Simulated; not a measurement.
Consider MgI2/MgI2 (1T bilayer).

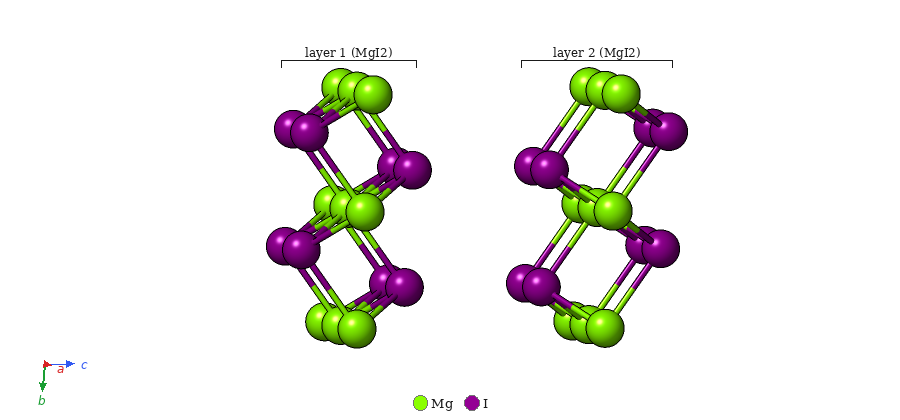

The structure (magnesium green, iodine purple). 2×2×1 cells are drawn. Some periodic images of atoms are drawn too.

The cell holds 6 atoms: 2 Mg and 4 I. Cell: a = 4.127 Å, b = 4.127 Å, c = 44.900 Å, α = 90.0°, β = 90.0°, γ = 120.0°. It derives from I2Mg1. Regions: layer 1 (MgI2), 3 atoms (1 Mg and 2 I); layer 2 (MgI2), 3 atoms (1 Mg and 2 I). Vacuum lies along c.

```xyz
6
Lattice="4.1273 0.0000 0.0000 -2.0637 3.5744 0.0000 0.0000 0.0000 44.9000" Properties=species:S:1:pos:R:3
Mg    0.0000    0.0000   18.6976
I     0.0000    2.3829   20.3784
I     2.0637    1.1915   17.0155
Mg    0.0000    0.0000   26.2024
I     2.0637    1.1915   27.8845
I     0.0000    2.3829   24.5216
```

The structure was relaxed with PBE-D3(BJ). At the settings of the band run the largest force is still 0.09 eV/Å. The runs that relaxed it are not among those shown. Spin-orbit coupling is left out unless a run names it. PAW set soft_2, made with PBE.

Gaps computed with an electronic-structure code without a self-energy: PBE 3.52 eV and HSE06 4.48 eV.

Question: Estimate the G0W0@PBE gap with 3×3×1 mesh, 976 empty bands, screening to 75 eV, default PAW files.

About 5.71 eV: on its mesh the run moves the gap from 3.94 eV by +1.77 eV. Among the scalar-relativistic levels given, HSE06 is nearest (−1.23 eV). Bands and cutoff are finite, so the gap is not at the basis limit. The miss can reach some tenths of an eV and take either sign; the mesh is an error of its own. The mesh in the plane is coarse for a sheet; gap and any exciton binding can still move on denser ones. The many-body steps are scalar-relativistic: spin-orbit coupling is not in them.

Measured cost of the runs behind these results (MgI2, 6 atoms, cutoff 420 eV), all on 4 threads of Arm Neoverse V1, shared host:

| run | level | k-mesh | empty bands | screening cutoff | frequencies | wall time |
| --- | --- | --- | --- | --- | --- | --- |
| SCF and bands | PBE | 6×6×1 | – | – | – | 22 s |
| G0W0 | PBE | 3×3×1 | 976 | 75 eV | contour deformation | 13 min |
| SCF and bands | HSE06 | 3×3×1 | – | – | – | 2 min |

[Paths, hosts, dates, memory and timing lines, banners, echoed tables and standing remarks are left out of the program output.]

[Logs are printed without paths, hosts, clocks, repeated set-up lines and the standing remarks that a program may print on its own settings, such as how far it seeks lower states.]

[Runs of the session that timed out or met a known fault of the program may be left out.]

[Cells called generated may have been cut or substituted from an entry of the Crystallography Open Database or the Materials Project.]

[Hosts, paths, dates, database ids (printed as entryN), source tags and the programs' standing remarks are cut or masked in the printed files.]
